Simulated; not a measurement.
# Molecular dynamics of CH$_{4}$BrFMg (part 1 of 5)

CH$_{4}$BrFMg, computed with RKS PBE/def2-SVP.

It belongs to a series of runs on one base structure; here: dynamics from the highest image of the converged band. Figures and captions count atoms from 1; the log counts them from 0 in places.

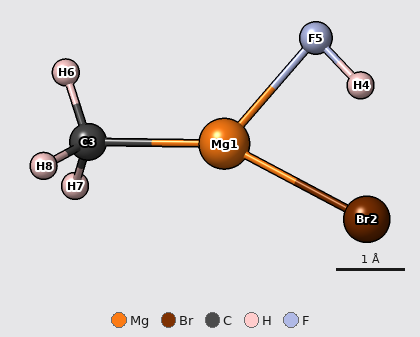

**Figure 1.** The starting structure (ball-and-stick view, seen at a tilt; atoms are numbered from 1 in the order of the input). Sticks mark near contacts. Bond lengths as drawn: Br–Mg 2.51 Å, C–H 1.11 Å, C–Mg 2.09 Å, F–H 1.01 Å and F–Mg 2.07 Å.

Input
```yaml
crystal:
  periodic: [false, false, false]
  atoms:
    - { symbol: Mg, position_ang: [0.492343, 0.135039, 0.138947] }
    - { symbol: Br, position_ang: [2.831996, 0.946097, 0.56094] }
    - { symbol: C, position_ang: [-1.300125, 0.052075, -0.931335] }
    - { symbol: H, position_ang: [1.904934, -0.375896, 1.77895] }
    - { symbol: F, position_ang: [1.021412, -0.86305, 1.872254] }
    - { symbol: H, position_ang: [-2.017129, -0.65395, -0.461584] }
    - { symbol: H, position_ang: [-1.795489, 1.044814, -0.981103] }
    - { symbol: H, position_ang: [-1.138042, -0.28503, -1.977069] }
basis:
  gaussian: { orbitals: def2-SVP }
hamiltonian:
  xc: pbe
md:
  timestep: 0.5
  n_steps: 200
  ensemble: nve
  temperature: 300.0
  initial_velocities: maxwell_boltzmann
  seed: 7962
```

Machine: 2 threads of Intel Xeon (Sapphire Rapids), 16 GiB of memory available, shared host.

Command:
```bash
dft run input.yaml --threads 2 --pin off --max-ram 3072MiB --backend cpu --events-out ev --progress --plain --runs-dir out
```

Output
```
Engine: dft, x86_64-unknown-linux-gnu
Functional definition: PBE
  parameter kappa = 0.804
  parameter beta = 0.06672455060314922
  exchange = pbe_x(kappa = kappa, mu = beta*pi^2/3)
  correlation = pbe_c(beta = beta)
1062 factors; their error is unknown
mean field evaluation 1: about -79270.9598 eV, gradient 6.4e1 eV
mean field evaluation 2: about -79243.4447 eV, gradient 1.0e2 eV
mean field evaluation 4: about -79280.8865 eV, gradient 9.5e0 eV
mean field evaluation 8: about -79281.1082 eV, gradient 2.7e-1 eV
mean field evaluation 16: about -79281.0217 eV, gradient 5.8e-5 eV
mean field -79281.02173751 eV, -2913.5238102470 hartree, gradient 5.8e-5 eV, S^2 0.000000; 0 other end points of the search recorded, 0 dependent functions left out
the calculation of the forces begins
reference -79281.02178384 eV, -2913.5238119493 hartree; 33, 33 occupied and 65, 65 virtual orbitals, 1062 factors
md step     0: t =     0.00 fs  T =   300.0 K  F+E_penalty+E_count = -79281.02173751 eV  E_kin = 0.232668 eV  conserved = -79280.78906952 eV  (26 SCF iters)
these checks for a lower state are left out or cut short: starts, cluster_reference, orbital_swaps, neighbouring_geometries, increment
1062 factors; their error is unknown
mean field -79281.01462159 eV, -2913.5235487416 hartree, gradient 1.1e-5 eV, S^2 0.000000; 0 other end points of the search recorded, 0 dependent functions left out
the calculation of the forces begins
reference -79281.01466796 eV, -2913.5235504458 hartree; 33, 33 occupied and 65, 65 virtual orbitals, 1062 factors
md step     1: t =     0.50 fs  T =   290.9 K  F+E_penalty+E_count = -79281.01462159 eV  E_kin = 0.225640 eV  conserved = -79280.78898110 eV  (28 SCF iters)
[... from here on the SCF iterations and repeated set-up lines of each step are left out, up to the last step ...]
md step     2: t =     1.00 fs  T =   266.1 K  F+E_penalty+E_count = -79280.99501473 eV  E_kin = 0.206356 eV  conserved = -79280.78865852 eV  (28 SCF iters)
md step     3: t =     1.50 fs  T =   231.9 K  F+E_penalty+E_count = -79280.96805848 eV  E_kin = 0.179863 eV  conserved = -79280.78819508 eV  (28 SCF iters)
md step     4: t =     2.00 fs  T =   197.6 K  F+E_penalty+E_count = -79280.94099358 eV  E_kin = 0.153230 eV  conserved = -79280.78776343 eV  (28 SCF iters)
md step     5: t =     2.50 fs  T =   171.5 K  F+E_penalty+E_count = -79280.92050950 eV  E_kin = 0.132971 eV  conserved = -79280.78753868 eV  (28 SCF iters)
md step     6: t =     3.00 fs  T =   158.0 K  F+E_penalty+E_count = -79280.91010217 eV  E_kin = 0.122504 eV  conserved = -79280.78759841 eV  (28 SCF iters)
md step     7: t =     3.50 fs  T =   156.0 K  F+E_penalty+E_count = -79280.90889889 eV  E_kin = 0.121020 eV  conserved = -79280.78787873 eV  (27 SCF iters)
md step     8: t =     4.00 fs  T =   160.3 K  F+E_penalty+E_count = -79280.91258545 eV  E_kin = 0.124360 eV  conserved = -79280.78822551 eV  (28 SCF iters)
md step     9: t =     4.50 fs  T =   164.0 K  F+E_penalty+E_count = -79280.91571347 eV  E_kin = 0.127223 eV  conserved = -79280.78849026 eV  (27 SCF iters)
md step    10: t =     5.00 fs  T =   161.7 K  F+E_penalty+E_count = -79280.91399477 eV  E_kin = 0.125401 eV  conserved = -79280.78859328 eV  (27 SCF iters)
md step    11: t =     5.50 fs  T =   151.0 K  F+E_penalty+E_count = -79280.90561320 eV  E_kin = 0.117086 eV  conserved = -79280.78852728 eV  (29 SCF iters)
md step    12: t =     6.00 fs  T =   132.9 K  F+E_penalty+E_count = -79280.89143087 eV  E_kin = 0.103102 eV  conserved = -79280.78832916 eV  (29 SCF iters)
md step    13: t =     6.50 fs  T =   111.4 K  F+E_penalty+E_count = -79280.87445866 eV  E_kin = 0.086403 eV  conserved = -79280.78805602 eV  (28 SCF iters)
md step    14: t =     7.00 fs  T =    91.8 K  F+E_penalty+E_count = -79280.85895379 eV  E_kin = 0.071179 eV  conserved = -79280.78777526 eV  (29 SCF iters)
md step    15: t =     7.50 fs  T =    79.6 K  F+E_penalty+E_count = -79280.84932347 eV  E_kin = 0.061764 eV  conserved = -79280.78755970 eV  (29 SCF iters)
md step    16: t =     8.00 fs  T =    79.3 K  F+E_penalty+E_count = -79280.84894968 eV  E_kin = 0.061475 eV  conserved = -79280.78747447 eV  (30 SCF iters)
md step    17: t =     8.50 fs  T =    92.3 K  F+E_penalty+E_count = -79280.85915814 eV  E_kin = 0.071603 eV  conserved = -79280.78755556 eV  (30 SCF iters)
md step    18: t =     9.00 fs  T =   117.2 K  F+E_penalty+E_count = -79280.87866010 eV  E_kin = 0.090867 eV  conserved = -79280.78779319 eV  (28 SCF iters)
md step    19: t =     9.50 fs  T =   149.0 K  F+E_penalty+E_count = -79280.90371345 eV  E_kin = 0.115581 eV  conserved = -79280.78813283 eV  (28 SCF iters)
md step    20: t =    10.00 fs  T =   181.2 K  F+E_penalty+E_count = -79280.92898628 eV  E_kin = 0.140494 eV  conserved = -79280.78849273 eV  (28 SCF iters)
md step    21: t =    10.50 fs  T =   206.4 K  F+E_penalty+E_count = -79280.94885889 eV  E_kin = 0.160074 eV  conserved = -79280.78878500 eV  (28 SCF iters)
md step    22: t =    11.00 fs  T =   219.1 K  F+E_penalty+E_count = -79280.95883196 eV  E_kin = 0.169901 eV  conserved = -79280.78893121 eV  (27 SCF iters)
md step    23: t =    11.50 fs  T =   216.5 K  F+E_penalty+E_count = -79280.95676917 eV  E_kin = 0.167892 eV  conserved = -79280.78887747 eV  (28 SCF iters)
md step    24: t =    12.00 fs  T =   200.0 K  F+E_penalty+E_count = -79280.94371013 eV  E_kin = 0.155093 eV  conserved = -79280.78861760 eV  (28 SCF iters)
md step    25: t =    12.50 fs  T =   174.9 K  F+E_penalty+E_count = -79280.92389071 eV  E_kin = 0.135671 eV  conserved = -79280.78822015 eV  (28 SCF iters)
md step    26: t =    13.00 fs  T =   149.3 K  F+E_penalty+E_count = -79280.90360840 eV  E_kin = 0.115780 eV  conserved = -79280.78782797 eV  (27 SCF iters)
md step    27: t =    13.50 fs  T =   130.7 K  F+E_penalty+E_count = -79280.88899330 eV  E_kin = 0.101389 eV  conserved = -79280.78760449 eV  (27 SCF iters)
md step    28: t =    14.00 fs  T =   123.6 K  F+E_penalty+E_count = -79280.88352608 eV  E_kin = 0.095883 eV  conserved = -79280.78764294 eV  (28 SCF iters)
md step    29: t =    14.50 fs  T =   127.3 K  F+E_penalty+E_count = -79280.88663681 eV  E_kin = 0.098729 eV  conserved = -79280.78790753 eV  (29 SCF iters)
md step    30: t =    15.00 fs  T =   136.6 K  F+E_penalty+E_count = -79280.89423047 eV  E_kin = 0.105970 eV  conserved = -79280.78826016 eV  (28 SCF iters)
md step    31: t =    15.50 fs  T =   144.7 K  F+E_penalty+E_count = -79280.90076009 eV  E_kin = 0.112213 eV  conserved = -79280.78854686 eV  (27 SCF iters)
md step    32: t =    16.00 fs  T =   145.6 K  F+E_penalty+E_count = -79280.90159491 eV  E_kin = 0.112924 eV  conserved = -79280.78867106 eV  (28 SCF iters)
md step    33: t =    16.50 fs  T =   136.6 K  F+E_penalty+E_count = -79280.89457776 eV  E_kin = 0.105965 eV  conserved = -79280.78861252 eV  (27 SCF iters)
md step    34: t =    17.00 fs  T =   118.7 K  F+E_penalty+E_count = -79280.88042778 eV  E_kin = 0.092021 eV  conserved = -79280.78840628 eV  (28 SCF iters)
md step    35: t =    17.50 fs  T =    95.6 K  F+E_penalty+E_count = -79280.86224940 eV  E_kin = 0.074134 eV  conserved = -79280.78811547 eV  (28 SCF iters)
md step    36: t =    18.00 fs  T =    73.2 K  F+E_penalty+E_count = -79280.84455089 eV  E_kin = 0.056737 eV  conserved = -79280.78781358 eV  (28 SCF iters)
md step    37: t =    18.50 fs  T =    57.4 K  F+E_penalty+E_count = -79280.83206359 eV  E_kin = 0.044490 eV  conserved = -79280.78757385 eV  (29 SCF iters)
md step    38: t =    19.00 fs  T =    53.0 K  F+E_penalty+E_count = -79280.82856213 eV  E_kin = 0.041106 eV  conserved = -79280.78745599 eV  (29 SCF iters)
md step    39: t =    19.50 fs  T =    62.4 K  F+E_penalty+E_count = -79280.83590552 eV  E_kin = 0.048414 eV  conserved = -79280.78749137 eV  (28 SCF iters)
md step    40: t =    20.00 fs  T =    84.9 K  F+E_penalty+E_count = -79280.85353571 eV  E_kin = 0.065863 eV  conserved = -79280.78767320 eV  (30 SCF iters)
md step    41: t =    20.50 fs  T =   116.8 K  F+E_penalty+E_count = -79280.87858119 eV  E_kin = 0.090622 eV  conserved = -79280.78795925 eV  (27 SCF iters)
md step    42: t =    21.00 fs  T =   152.5 K  F+E_penalty+E_count = -79280.90652540 eV  E_kin = 0.118241 eV  conserved = -79280.78828450 eV  (27 SCF iters)
md step    43: t =    21.50 fs  T =   185.2 K  F+E_penalty+E_count = -79280.93224511 eV  E_kin = 0.143669 eV  conserved = -79280.78857567 eV  (28 SCF iters)
md step    44: t =    22.00 fs  T =   209.4 K  F+E_penalty+E_count = -79280.95118863 eV  E_kin = 0.162427 eV  conserved = -79280.78876181 eV  (28 SCF iters)
md step    45: t =    22.50 fs  T =   221.4 K  F+E_penalty+E_count = -79280.96050332 eV  E_kin = 0.171717 eV  conserved = -79280.78878608 eV  (27 SCF iters)
md step    46: t =    23.00 fs  T =   220.8 K  F+E_penalty+E_count = -79280.95990477 eV  E_kin = 0.171279 eV  conserved = -79280.78862608 eV  (27 SCF iters)
md step    47: t =    23.50 fs  T =   211.0 K  F+E_penalty+E_count = -79280.95196861 eV  E_kin = 0.163648 eV  conserved = -79280.78832034 eV  (28 SCF iters)
md step    48: t =    24.00 fs  T =   197.9 K  F+E_penalty+E_count = -79280.94147300 eV  E_kin = 0.153495 eV  conserved = -79280.78797806 eV  (28 SCF iters)
md step    49: t =    24.50 fs  T =   188.2 K  F+E_penalty+E_count = -79280.93369447 eV  E_kin = 0.145950 eV  conserved = -79280.78774494 eV  (27 SCF iters)
md step    50: t =    25.00 fs  T =   186.3 K  F+E_penalty+E_count = -79280.93220355 eV  E_kin = 0.144476 eV  conserved = -79280.78772772 eV  (28 SCF iters)
md step    51: t =    25.50 fs  T =   192.6 K  F+E_penalty+E_count = -79280.93727191 eV  E_kin = 0.149344 eV  conserved = -79280.78792824 eV  (28 SCF iters)
md step    52: t =    26.00 fs  T =   203.2 K  F+E_penalty+E_count = -79280.94583944 eV  E_kin = 0.157596 eV  conserved = -79280.78824362 eV  (28 SCF iters)
md step    53: t =    26.50 fs  T =   212.1 K  F+E_penalty+E_count = -79280.95304340 eV  E_kin = 0.164512 eV  conserved = -79280.78853129 eV  (28 SCF iters)
md step    54: t =    27.00 fs  T =   213.6 K  F+E_penalty+E_count = -79280.95437686 eV  E_kin = 0.165694 eV  conserved = -79280.78868249 eV  (28 SCF iters)
md step    55: t =    27.50 fs  T =   204.7 K  F+E_penalty+E_count = -79280.94739046 eV  E_kin = 0.158735 eV  conserved = -79280.78865581 eV  (28 SCF iters)
md step    56: t =    28.00 fs  T =   185.6 K  F+E_penalty+E_count = -79280.93239451 eV  E_kin = 0.143925 eV  conserved = -79280.78847000 eV  (27 SCF iters)
md step    57: t =    28.50 fs  T =   159.9 K  F+E_penalty+E_count = -79280.91221705 eV  E_kin = 0.124035 eV  conserved = -79280.78818210 eV  (28 SCF iters)
md step    58: t =    29.00 fs  T =   133.4 K  F+E_penalty+E_count = -79280.89132630 eV  E_kin = 0.103457 eV  conserved = -79280.78786905 eV  (28 SCF iters)
md step    59: t =    29.50 fs  T =   112.2 K  F+E_penalty+E_count = -79280.87461253 eV  E_kin = 0.087000 eV  conserved = -79280.78761247 eV  (28 SCF iters)
md step    60: t =    30.00 fs  T =   101.4 K  F+E_penalty+E_count = -79280.86609140 eV  E_kin = 0.078611 eV  conserved = -79280.78748057 eV  (27 SCF iters)
md step    61: t =    30.50 fs  T =   103.6 K  F+E_penalty+E_count = -79280.86782590 eV  E_kin = 0.080317 eV  conserved = -79280.78750880 eV  (28 SCF iters)
md step    62: t =    31.00 fs  T =   118.2 K  F+E_penalty+E_count = -79280.87936780 eV  E_kin = 0.091679 eV  conserved = -79280.78768924 eV  (29 SCF iters)
md step    63: t =    31.50 fs  T =   141.7 K  F+E_penalty+E_count = -79280.89787944 eV  E_kin = 0.109903 eV  conserved = -79280.78797612 eV  (27 SCF iters)
md step    64: t =    32.00 fs  T =   168.3 K  F+E_penalty+E_count = -79280.91886002 eV  E_kin = 0.130558 eV  conserved = -79280.78830158 eV  (27 SCF iters)
md step    65: t =    32.50 fs  T =   191.7 K  F+E_penalty+E_count = -79280.93723751 eV  E_kin = 0.148647 eV  conserved = -79280.78859031 eV  (27 SCF iters)
md step    66: t =    33.00 fs  T =   206.1 K  F+E_penalty+E_count = -79280.94859081 eV  E_kin = 0.159823 eV  conserved = -79280.78876783 eV  (27 SCF iters)
md step    67: t =    33.50 fs  T =   208.3 K  F+E_penalty+E_count = -79280.95033907 eV  E_kin = 0.161568 eV  conserved = -79280.78877119 eV  (28 SCF iters)
md step    68: t =    34.00 fs  T =   198.7 K  F+E_penalty+E_count = -79280.94269412 eV  E_kin = 0.154120 eV  conserved = -79280.78857454 eV  (28 SCF iters)
md step    69: t =    34.50 fs  T =   181.5 K  F+E_penalty+E_count = -79280.92897448 eV  E_kin = 0.140749 eV  conserved = -79280.78822531 eV  (29 SCF iters)
md step    70: t =    35.00 fs  T =   163.6 K  F+E_penalty+E_count = -79280.91477126 eV  E_kin = 0.126913 eV  conserved = -79280.78785856 eV  (29 SCF iters)
md step    71: t =    35.50 fs  T =   152.4 K  F+E_penalty+E_count = -79280.90582476 eV  E_kin = 0.118175 eV  conserved = -79280.78764971 eV  (29 SCF iters)
md step    72: t =    36.00 fs  T =   151.7 K  F+E_penalty+E_count = -79280.90536850 eV  E_kin = 0.117656 eV  conserved = -79280.78771261 eV  (30 SCF iters)
md step    73: t =    36.50 fs  T =   160.4 K  F+E_penalty+E_count = -79280.91243755 eV  E_kin = 0.124418 eV  conserved = -79280.78801974 eV  (29 SCF iters)
md step    74: t =    37.00 fs  T =   172.6 K  F+E_penalty+E_count = -79280.92228618 eV  E_kin = 0.133868 eV  conserved = -79280.78841857 eV  (29 SCF iters)
md step    75: t =    37.50 fs  T =   180.4 K  F+E_penalty+E_count = -79280.92867757 eV  E_kin = 0.139948 eV  conserved = -79280.78872940 eV  (30 SCF iters)
md step    76: t =    38.00 fs  T =   177.7 K  F+E_penalty+E_count = -79280.92663202 eV  E_kin = 0.137794 eV  conserved = -79280.78883791 eV  (30 SCF iters)
md step    77: t =    38.50 fs  T =   161.8 K  F+E_penalty+E_count = -79280.91424491 eV  E_kin = 0.125519 eV  conserved = -79280.78872602 eV  (30 SCF iters)
md step    78: t =    39.00 fs  T =   134.9 K  F+E_penalty+E_count = -79280.89306238 eV  E_kin = 0.104615 eV  conserved = -79280.78844744 eV  (30 SCF iters)
md step    79: t =    39.50 fs  T =   102.1 K  F+E_penalty+E_count = -79280.86730616 eV  E_kin = 0.079215 eV  conserved = -79280.78809106 eV  (27 SCF iters)
md step    80: t =    40.00 fs  T =    70.6 K  F+E_penalty+E_count = -79280.84249359 eV  E_kin = 0.054741 eV  conserved = -79280.78775267 eV  (30 SCF iters)
md step    81: t =    40.50 fs  T =    46.9 K  F+E_penalty+E_count = -79280.82391619 eV  E_kin = 0.036402 eV  conserved = -79280.78751464 eV  (30 SCF iters)
md step    82: t =    41.00 fs  T =    36.0 K  F+E_penalty+E_count = -79280.81531778 eV  E_kin = 0.027888 eV  conserved = -79280.78742998 eV  (30 SCF iters)
md step    83: t =    41.50 fs  T =    39.4 K  F+E_penalty+E_count = -79280.81803861 eV  E_kin = 0.030527 eV  conserved = -79280.78751180 eV  (30 SCF iters)
md step    84: t =    42.00 fs  T =    55.5 K  F+E_penalty+E_count = -79280.83079410 eV  E_kin = 0.043061 eV  conserved = -79280.78773347 eV  (29 SCF iters)
md step    85: t =    42.50 fs  T =    80.0 K  F+E_penalty+E_count = -79280.85009141 eV  E_kin = 0.062053 eV  conserved = -79280.78803864 eV  (29 SCF iters)
md step    86: t =    43.00 fs  T =   106.7 K  F+E_penalty+E_count = -79280.87113357 eV  E_kin = 0.082780 eV  conserved = -79280.78835392 eV  (30 SCF iters)
md step    87: t =    43.50 fs  T =   129.5 K  F+E_penalty+E_count = -79280.88900885 eV  E_kin = 0.100410 eV  conserved = -79280.78859871 eV  (29 SCF iters)
md step    88: t =    44.00 fs  T =   143.5 K  F+E_penalty+E_count = -79280.89998737 eV  E_kin = 0.111291 eV  conserved = -79280.78869618 eV  (29 SCF iters)
md step    89: t =    44.50 fs  T =   147.1 K  F+E_penalty+E_count = -79280.90271797 eV  E_kin = 0.114122 eV  conserved = -79280.78859587 eV  (29 SCF iters)
md step    90: t =    45.00 fs  T =   142.7 K  F+E_penalty+E_count = -79280.89895338 eV  E_kin = 0.110643 eV  conserved = -79280.78831030 eV  (28 SCF iters)
md step    91: t =    45.50 fs  T =   135.8 K  F+E_penalty+E_count = -79280.89326475 eV  E_kin = 0.105322 eV  conserved = -79280.78794249 eV  (29 SCF iters)
md step    92: t =    46.00 fs  T =   133.7 K  F+E_penalty+E_count = -79280.89139103 eV  E_kin = 0.103727 eV  conserved = -79280.78766405 eV  (29 SCF iters)
md step    93: t =    46.50 fs  T =   141.8 K  F+E_penalty+E_count = -79280.89762038 eV  E_kin = 0.109994 eV  conserved = -79280.78762678 eV  (27 SCF iters)
md step    94: t =    47.00 fs  T =   160.7 K  F+E_penalty+E_count = -79280.91252026 eV  E_kin = 0.124657 eV  conserved = -79280.78786356 eV  (28 SCF iters)
md step    95: t =    47.50 fs  T =   185.9 K  F+E_penalty+E_count = -79280.93244943 eV  E_kin = 0.144185 eV  conserved = -79280.78826435 eV  (27 SCF iters)
md step    96: t =    48.00 fs  T =   209.6 K  F+E_penalty+E_count = -79280.95119313 eV  E_kin = 0.162543 eV  conserved = -79280.78865038 eV  (27 SCF iters)
md step    97: t =    48.50 fs  T =   224.1 K  F+E_penalty+E_count = -79280.96265726 eV  E_kin = 0.173779 eV  conserved = -79280.78887783 eV  (28 SCF iters)
md step    98: t =    49.00 fs  T =   224.6 K  F+E_penalty+E_count = -79280.96310902 eV  E_kin = 0.174218 eV  conserved = -79280.78889093 eV  (27 SCF iters)
md step    99: t =    49.50 fs  T =   210.7 K  F+E_penalty+E_count = -79280.95212512 eV  E_kin = 0.163412 eV  conserved = -79280.78871284 eV  (28 SCF iters)
md step   100: t =    50.00 fs  T =   185.5 K  F+E_penalty+E_count = -79280.93231351 eV  E_kin = 0.143903 eV  conserved = -79280.78841062 eV  (28 SCF iters)
md step   101: t =    50.50 fs  T =   155.0 K  F+E_penalty+E_count = -79280.90830228 eV  E_kin = 0.120236 eV  conserved = -79280.78806642 eV  (28 SCF iters)
md step   102: t =    51.00 fs  T =   125.9 K  F+E_penalty+E_count = -79280.88544277 eV  E_kin = 0.097681 eV  conserved = -79280.78776143 eV  (28 SCF iters)
md step   103: t =    51.50 fs  T =   104.4 K  F+E_penalty+E_count = -79280.86850773 eV  E_kin = 0.080944 eV  conserved = -79280.78756353 eV  (28 SCF iters)
md step   104: t =    52.00 fs  T =    94.2 K  F+E_penalty+E_count = -79280.86060353 eV  E_kin = 0.073090 eV  conserved = -79280.78751312 eV  (29 SCF iters)
md step   105: t =    52.50 fs  T =    96.6 K  F+E_penalty+E_count = -79280.86252480 eV  E_kin = 0.074913 eV  conserved = -79280.78761217 eV  (29 SCF iters)
md step   106: t =    53.00 fs  T =   109.5 K  F+E_penalty+E_count = -79280.87271689 eV  E_kin = 0.084892 eV  conserved = -79280.78782498 eV  (29 SCF iters)
md step   107: t =    53.50 fs  T =   128.6 K  F+E_penalty+E_count = -79280.88783443 eV  E_kin = 0.099743 eV  conserved = -79280.78809123 eV  (29 SCF iters)
md step   108: t =    54.00 fs  T =   148.7 K  F+E_penalty+E_count = -79280.90370053 eV  E_kin = 0.115359 eV  conserved = -79280.78834165 eV  (27 SCF iters)
md step   109: t =    54.50 fs  T =   164.9 K  F+E_penalty+E_count = -79280.91641510 eV  E_kin = 0.127904 eV  conserved = -79280.78851062 eV  (28 SCF iters)
md step   110: t =    55.00 fs  T =   173.9 K  F+E_penalty+E_count = -79280.92340968 eV  E_kin = 0.134866 eV  conserved = -79280.78854376 eV  (28 SCF iters)
md step   111: t =    55.50 fs  T =   175.2 K  F+E_penalty+E_count = -79280.92428791 eV  E_kin = 0.135874 eV  conserved = -79280.78841382 eV  (27 SCF iters)
md step   112: t =    56.00 fs  T =   171.6 K  F+E_penalty+E_count = -79280.92119513 eV  E_kin = 0.133049 eV  conserved = -79280.78814647 eV  (27 SCF iters)
```

The PBE/def2-SVP dynamics run behind this (8 atoms in its input) took 3.7 min on 2 threads of Intel Xeon Platinum 8488C (Sapphire Rapids). The machine was shared with other jobs. The program was a development build.
